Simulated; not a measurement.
Geometry relaxation of SiNH3O

System: SiNH3O.
Method: r2SCAN/def2-SVP, RKS.

Figures and captions count atoms from 1; the log counts them from 0 in places.

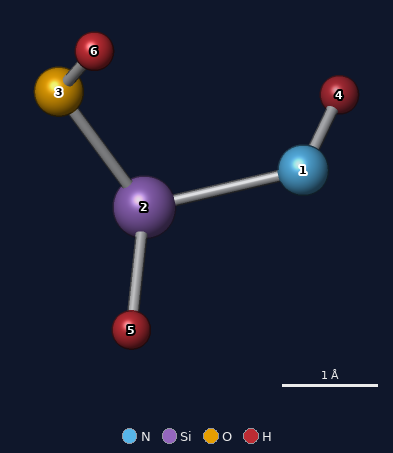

**Figure 1.** The structure as given in the input (ball-and-stick view, seen at a tilt; atoms are numbered from 1 in the order of the input). Bond lengths as drawn: H–N 1.01 Å, H–O 0.96 Å, H–Si 1.50 Å, N–Si 1.72 Å and O–Si 1.65 Å.

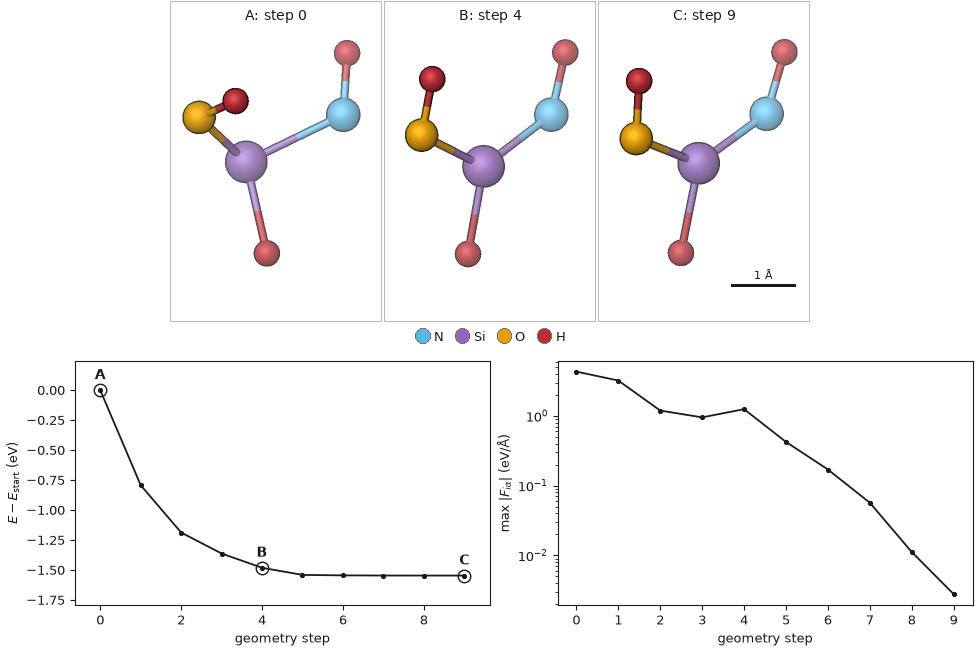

**Figure 2.** Frames of the relaxation (ball-and-stick view, seen at a tilt) above the curves, on which the letters mark them (the first geometry is step 0 here and step 1 in the log).

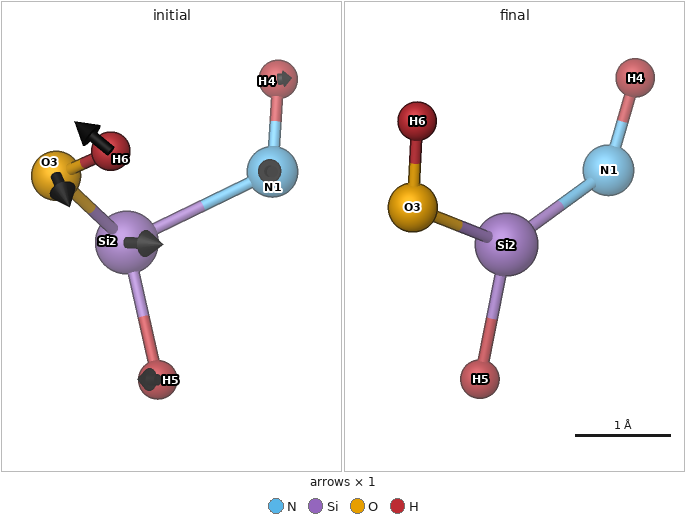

**Figure 3.** Before (left) and after (right) the relaxation, at one scale (ball-and-stick view, seen at a tilt). The black arrows give the displacements, at true length. H6 moves most after the best rigid fit: 0.51 Å. Largest moves by element: H 0.51 Å, Si 0.50 Å, O 0.46 Å, N 0.33 Å. Among the contacts that change: N1–Si2 1.723 → 1.592 Å, Si2–H5 1.500 → 1.470 Å, N1–H4 1.008 → 1.016 Å, Si2–O3 1.649 → 1.656 Å. Among the angles that change: N1–Si2–O3 109.4° → 135.2°, N1–Si2–H5 104.3° → 119.9°, O3–Si2–H5 112.7° → 104.9°. Over 9 geometry steps the energy falls by 1.546 eV. The largest force component goes from 4.3 to 0.0028 eV/Å. (Atoms are counted from 1 in the order of the input.)

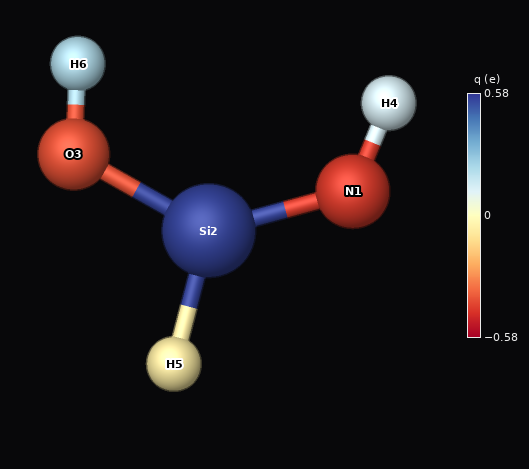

**Figure 4.** Mulliken charges, as the colour of each atom (ball-and-stick view, seen on its broad side; atoms are numbered from 1 in the order of the input). By element: N −0.44, Si +0.55, O −0.40 and H −0.06 to +0.21 e.

The input and output of the run follow.

### The input
```yaml
crystal:
  periodic: [false, false, false]
  atoms:
    - {symbol: "N", position_ang: [-0.694900, 0.548300, -0.575200]}
    - {symbol: Si, position_ang: [0.293100, 0.159000, 0.781300]}
    - {symbol: O, position_ang: [1.622900, -0.672400, 0.270300]}
    - {symbol: H, position_ang: [-0.355900, 1.168100, -1.294800]}
    - {symbol: H, position_ang: [-0.599100, -0.661900, 1.664700]}
    - {symbol: H, position_ang: [1.480900, -1.282400, -0.459000]}
basis:
  gaussian:
    orbitals: def2-SVP
hamiltonian:
  xc: {name: r2SCAN}
relax: {}
```

Run as:
```bash
dft run input.yaml --threads 1 --pin off --max-ram 3480MiB --events-out events.jsonl --progress --plain --runs-dir runs
```

### Output
```
The last accepted step is kept in runs//last_step.txt (removed where the run ends without a failure and the disk answers)
Functional definition: r2SCAN
  name "r2SCAN"
  parameter k0 = 0.174
  parameter k1 = 0.065
  parameter a1 = 4.9479
  exchange = r2scan_x(k0 = k0, k1 = k1, a1 = a1)
  correlation = r2scan_c
685 factors; their error is unknown
mean field evaluation 1: about -11439.3542 eV, gradient 8.1e1 eV
mean field evaluation 2: about -11344.9053 eV, gradient 1.6e2 eV
mean field evaluation 4: about -11452.3627 eV, gradient 3.0e1 eV
mean field evaluation 8: about -11454.2689 eV, gradient 8.3e-2 eV
mean field evaluation 16: about -11454.2252 eV, gradient 4.2e-5 eV
mean field -11454.22515807 eV, -420.9350106064 hartree, gradient 4.2e-5 eV, S^2 0.000000; 1 other end points of the search recorded, 0 dependent functions left out
the calculation of the forces begins
reference -11454.22516569 eV, -420.9350108863 hartree; 16, 16 occupied and 45, 45 virtual orbitals, 685 factors
relax step   1: F+E_penalty+E_count = -11454.22515807 eV  Δ(F+E_penalty+E_count) = +0.000e0 eV  max|allowed force component| = 4.314e0 eV/Å  Δτ_max = 0.0000 Å  (39 SCF iters, accepted)
these checks for a lower state are left out or cut short: starts, cluster_reference, orbital_swaps, neighbouring_geometries, increment
685 factors; their error is unknown
mean field -11455.01774905 eV, -420.9641377878 hartree, gradient 1.3e-5 eV, S^2 0.000000; 0 other end points of the search recorded, 0 dependent functions left out
the calculation of the forces begins
reference -11455.01775679 eV, -420.9641380721 hartree; 16, 16 occupied and 45, 45 virtual orbitals, 685 factors
relax step   2: F+E_penalty+E_count = -11455.01774905 eV  Δ(F+E_penalty+E_count) = -7.926e-1 eV  max|allowed force component| = 3.215e0 eV/Å  Δτ_max = 0.1949 Å  (34 SCF iters, accepted)
these checks for a lower state are left out or cut short: starts, cluster_reference, orbital_swaps, neighbouring_geometries, increment
685 factors; their error is unknown
mean field evaluation 32: about -11455.4124 eV, gradient 1.2e-1 eV
mean field -11455.41242009 eV, -420.9786416809 hartree, gradient 6.1e-6 eV, S^2 0.000000; 0 other end points of the search recorded, 0 dependent functions left out
the calculation of the forces begins
reference -11455.41242772 eV, -420.9786419612 hartree; 16, 16 occupied and 45, 45 virtual orbitals, 685 factors
relax step   3: F+E_penalty+E_count = -11455.41242009 eV  Δ(F+E_penalty+E_count) = -3.947e-1 eV  max|allowed force component| = 1.193e0 eV/Å  Δτ_max = 0.2000 Å  (34 SCF iters, accepted)
these checks for a lower state are left out or cut short: starts, cluster_reference, orbital_swaps, neighbouring_geometries, increment
685 factors; their error is unknown
mean field -11455.58731134 eV, -420.9850688158 hartree, gradient 2.0e-5 eV, S^2 0.000000; 0 other end points of the search recorded, 0 dependent functions left out
the calculation of the forces begins
reference -11455.58731901 eV, -420.9850690978 hartree; 16, 16 occupied and 45, 45 virtual orbitals, 685 factors
relax step   4: F+E_penalty+E_count = -11455.58731134 eV  Δ(F+E_penalty+E_count) = -1.749e-1 eV  max|allowed force component| = 9.527e-1 eV/Å  Δτ_max = 0.1956 Å  (34 SCF iters, accepted)
these checks for a lower state are left out or cut short: starts, cluster_reference, orbital_swaps, neighbouring_geometries, increment
685 factors; their error is unknown
mean field -11455.70623463 eV, -420.9894391660 hartree, gradient 1.3e-5 eV, S^2 0.000000; 0 other end points of the search recorded, 0 dependent functions left out
the calculation of the forces begins
reference -11455.70624232 eV, -420.9894394489 hartree; 16, 16 occupied and 45, 45 virtual orbitals, 685 factors
relax step   5: F+E_penalty+E_count = -11455.70623463 eV  Δ(F+E_penalty+E_count) = -1.189e-1 eV  max|allowed force component| = 1.249e0 eV/Å  Δτ_max = 0.1913 Å  (34 SCF iters, accepted)
these checks for a lower state are left out or cut short: starts, cluster_reference, orbital_swaps, neighbouring_geometries, increment
685 factors; their error is unknown
mean field -11455.76565596 eV, -420.9916228598 hartree, gradient 1.2e-5 eV, S^2 0.000000; 0 other end points of the search recorded, 0 dependent functions left out
the calculation of the forces begins
reference -11455.76566380 eV, -420.9916231478 hartree; 16, 16 occupied and 45, 45 virtual orbitals, 685 factors
relax step   6: F+E_penalty+E_count = -11455.76565596 eV  Δ(F+E_penalty+E_count) = -5.942e-2 eV  max|allowed force component| = 4.239e-1 eV/Å  Δτ_max = 0.1302 Å  (28 SCF iters, accepted)
these checks for a lower state are left out or cut short: starts, cluster_reference, orbital_swaps, neighbouring_geometries, increment
685 factors; their error is unknown
mean field evaluation 64: about -11455.7696 eV, gradient 4.6e-4 eV
mean field -11455.76959746 eV, -420.9917677070 hartree, gradient 1.1e-5 eV, S^2 0.000000; 0 other end points of the search recorded, 0 dependent functions left out
the calculation of the forces begins
reference -11455.76960533 eV, -420.9917679962 hartree; 16, 16 occupied and 45, 45 virtual orbitals, 685 factors
relax step   7: F+E_penalty+E_count = -11455.76959746 eV  Δ(F+E_penalty+E_count) = -3.941e-3 eV  max|allowed force component| = 1.704e-1 eV/Å  Δτ_max = 0.0381 Å  (29 SCF iters, accepted)
these checks for a lower state are left out or cut short: starts, cluster_reference, orbital_swaps, neighbouring_geometries, increment
685 factors; their error is unknown
mean field -11455.77089261 eV, -420.9918153030 hartree, gradient 7.8e-6 eV, S^2 0.000000; 0 other end points of the search recorded, 0 dependent functions left out
the calculation of the forces begins
reference -11455.77090048 eV, -420.9918155923 hartree; 16, 16 occupied and 45, 45 virtual orbitals, 685 factors
relax step   8: F+E_penalty+E_count = -11455.77089261 eV  Δ(F+E_penalty+E_count) = -1.295e-3 eV  max|allowed force component| = 5.692e-2 eV/Å  Δτ_max = 0.0116 Å  (29 SCF iters, accepted)
these checks for a lower state are left out or cut short: starts, cluster_reference, orbital_swaps, neighbouring_geometries, increment
685 factors; their error is unknown
mean field -11455.77109956 eV, -420.9918229082 hartree, gradient 8.1e-6 eV, S^2 0.000000; 0 other end points of the search recorded, 0 dependent functions left out
the calculation of the forces begins
reference -11455.77110743 eV, -420.9918231975 hartree; 16, 16 occupied and 45, 45 virtual orbitals, 685 factors
relax step   9: F+E_penalty+E_count = -11455.77109956 eV  Δ(F+E_penalty+E_count) = -2.069e-4 eV  max|allowed force component| = 1.118e-2 eV/Å  Δτ_max = 0.0068 Å  (30 SCF iters, accepted)
these checks for a lower state are left out or cut short: starts, cluster_reference, orbital_swaps, neighbouring_geometries, increment
685 factors; their error is unknown
mean field -11455.77110993 eV, -420.9918232893 hartree, gradient 1.1e-5 eV, S^2 0.000000; 0 other end points of the search recorded, 0 dependent functions left out
the calculation of the forces begins
reference -11455.77111780 eV, -420.9918235785 hartree; 16, 16 occupied and 45, 45 virtual orbitals, 685 factors
relax step  10: F+E_penalty+E_count = -11455.77110993 eV  Δ(F+E_penalty+E_count) = -1.037e-5 eV  max|allowed force component| = 2.784e-3 eV/Å  Δτ_max = 0.0021 Å  (22 SCF iters, accepted)
685 factors; their error is unknown
mean field evaluation 96: about -11455.8160 eV, gradient 1.2e-1 eV
mean field -11455.77110993 eV, -420.9918232893 hartree, gradient 1.1e-5 eV, S^2 0.000000; 1 other end points of the search recorded, 0 dependent functions left out
the calculation of the forces begins
reference -11455.77111780 eV, -420.9918235785 hartree; 16, 16 occupied and 45, 45 virtual orbitals, 685 factors
Total energy: -11455.77111780 eV, -420.9918235785 hartree
Atom 0 at    -0.727718     0.839460    -0.459722 Å, force     0.000016    -0.000320     0.000640 eV/Å
Atom 1 at     0.053836    -0.166506     0.495557 Å, force     0.002784    -0.001308    -0.001108 eV/Å
Atom 2 at     1.435848    -1.069705     0.372794 Å, force    -0.001565     0.001684    -0.001681 eV/Å
Atom 3 at    -0.474478     1.119215    -1.403389 Å, force    -0.000239     0.000696    -0.001196 eV/Å
Atom 4 at    -0.466167    -0.454263     1.840286 Å, force     0.000305    -0.000555     0.000749 eV/Å
Atom 5 at     1.925679    -1.009500    -0.458225 Å, force    -0.001300    -0.000196     0.002597 eV/Å
Dipole moment:     0.433888    -0.191305    -0.229555 e Å
```

### Trajectory as extended XYZ (Å, eV, eV/Å), 10 frames, from step=1 to step=10
```
6
Properties=species:S:1:pos:R:3:forces:R:3 step=1 energy=-11454.22516
N    -0.6949    0.5483   -0.5752    0.8596   0.6598   3.4218
Si    0.2931    0.1590    0.7813   -2.8953  -1.0261  -4.3142
O     1.6229   -0.6724    0.2703    1.3151  -0.0157   1.2949
H    -0.3559    1.1681   -1.2948    0.3052   0.0242  -0.8765
H    -0.5991   -0.6619    1.6647    0.5257   0.2211   0.6459
H     1.4809   -1.2824   -0.4590   -0.1103   0.1366  -0.1720
6
Properties=species:S:1:pos:R:3:forces:R:3 step=2 energy=-11455.01775
N    -0.7822    0.7162   -0.5285    1.8361  -0.0626   1.5561
Si    0.1963    0.0437    0.6932   -2.1883   0.0356  -3.2153
O     1.6336   -0.6948    0.2978    0.2085  -0.0959   0.6632
H    -0.3016    1.1260   -1.3758   -0.4348  -0.6027   1.0113
H    -0.5743   -0.6665    1.7831    0.5185   0.4934  -0.0756
H     1.5752   -1.2659   -0.4826    0.0600   0.2323   0.0603
6
Properties=species:S:1:pos:R:3:forces:R:3 step=3 energy=-11455.41242
N    -0.8626    0.7183   -0.5051    0.8822   0.9136  -0.8485
Si    0.0988   -0.0293    0.5346   -0.7259  -1.1930   1.0568
O     1.5579   -0.7765    0.3454    0.2067  -0.2061  -0.3446
H    -0.1907    1.0466   -1.2382   -0.9256  -0.0188  -0.1325
H    -0.5109   -0.5431    1.7969    0.3160   0.2503  -0.0220
H     1.6545   -1.1572   -0.5462    0.2465   0.2540   0.2907
6
Properties=species:S:1:pos:R:3:forces:R:3 step=4 energy=-11455.58731
N    -0.8282    0.7997   -0.4916    0.9527  -0.6909   0.4889
Si    0.0066   -0.1991    0.5039   -0.7375   0.8737   0.1501
O     1.5150   -0.8691    0.3485   -0.0496  -0.3597  -0.5692
H    -0.2026    1.0252   -1.2811   -0.4261   0.0997  -0.2001
H    -0.5045   -0.4573    1.8919    0.2273  -0.1006  -0.4836
H     1.7606   -1.0407   -0.5842    0.0331   0.1777   0.6139
6
Properties=species:S:1:pos:R:3:forces:R:3 step=5 energy=-11455.70623
N    -0.7003    0.8136   -0.4467   -0.4268   0.4962  -0.4843
Si    0.0368   -0.1653    0.5499    0.9684  -0.3603  -0.6730
O     1.4520   -1.0205    0.3459   -0.7278  -0.0711   1.2485
H    -0.3645    1.0370   -1.3822   -0.0993   0.0623   0.0637
H    -0.4986   -0.4575    1.8436   -0.2038  -0.2068   0.7954
H     1.8216   -0.9486   -0.5233    0.4893   0.0797  -0.9502
6
Properties=species:S:1:pos:R:3:forces:R:3 step=6 energy=-11455.76566
N    -0.7209    0.8302   -0.4597   -0.0785   0.0380   0.0630
Si    0.0607   -0.1647    0.5021    0.1163  -0.0793  -0.1002
O     1.4476   -1.0652    0.3773   -0.3243   0.0317   0.4077
H    -0.4673    1.1154   -1.3977    0.0317   0.0514  -0.1504
H    -0.4720   -0.4539    1.8301   -0.0442  -0.0448   0.2038
H     1.8989   -1.0030   -0.4648    0.2991   0.0030  -0.4239
6
Properties=species:S:1:pos:R:3:forces:R:3 step=7 energy=-11455.76960
N    -0.7251    0.8441   -0.4607   -0.0243  -0.0295   0.0558
Si    0.0481   -0.1639    0.5004    0.0657   0.0344  -0.1704
O     1.4301   -1.0649    0.3676    0.0663  -0.0419  -0.0106
H    -0.4761    1.1172   -1.4079    0.0101  -0.0087   0.0362
H    -0.4644   -0.4597    1.8450   -0.0189   0.0156   0.0111
H     1.9344   -1.0141   -0.4571   -0.0988   0.0301   0.0779
6
Properties=species:S:1:pos:R:3:forces:R:3 step=8 energy=-11455.77089
N    -0.7333    0.8358   -0.4612    0.0086   0.0406  -0.0315
Si    0.0537   -0.1654    0.4935    0.0028  -0.0385   0.0569
O     1.4347   -1.0697    0.3730    0.0091   0.0072  -0.0085
H    -0.4711    1.1221   -1.4007   -0.0172  -0.0056  -0.0078
H    -0.4631   -0.4532    1.8397   -0.0079  -0.0012  -0.0034
H     1.9261   -1.0108   -0.4570    0.0045  -0.0026  -0.0057
6
Properties=species:S:1:pos:R:3:forces:R:3 step=9 energy=-11455.77110
N    -0.7276    0.8391   -0.4596    0.0017  -0.0024   0.0005
Si    0.0545   -0.1669    0.4953   -0.0073   0.0112  -0.0073
O     1.4369   -1.0690    0.3734    0.0028  -0.0053  -0.0008
H    -0.4761    1.1206   -1.4032    0.0013  -0.0016   0.0008
H    -0.4669   -0.4538    1.8395    0.0028  -0.0039   0.0044
H     1.9262   -1.0113   -0.4581   -0.0013   0.0020   0.0025
6
Properties=species:S:1:pos:R:3:forces:R:3 step=10 energy=-11455.77111
N    -0.7277    0.8395   -0.4597    0.0000  -0.0003   0.0006
Si    0.0538   -0.1665    0.4956    0.0028  -0.0013  -0.0011
O     1.4358   -1.0697    0.3728   -0.0016   0.0017  -0.0017
H    -0.4745    1.1192   -1.4034   -0.0002   0.0007  -0.0012
H    -0.4662   -0.4543    1.8403    0.0003  -0.0006   0.0007
H     1.9257   -1.0095   -0.4582   -0.0013  -0.0002   0.0026
```

### Results in brief

- outcome: converged
- total energy: −420.991824 hartree
- basis functions: 61
- largest force: 0.003 eV/Å
- SCF solution under orbital rotations: stable
- dipole moment: 2.53 D
- hardware: 1 thread of Arm Neoverse V2, 24 GiB of memory available, shared host
- wall time: 23 s
- peak memory: 0.13 GiB
